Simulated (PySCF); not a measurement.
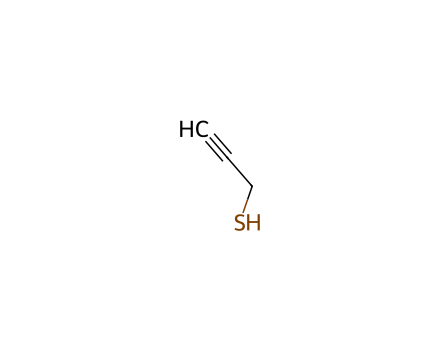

Source: calculation with PySCF.

A structural formula.

> Give its SMILES.

C#CCS

> Give the formula, hydrogens included.

C3H4S.

> An optimisation with PBE0-D3(BJ)/def2-SVP gave a structure of which point group?

C1.

Time and hardware: the PBE0-D3(BJ)/def2-SVP geometry optimisation behind this (8 atoms in its input) took 14 s (wall time) on one thread (processor not recorded).
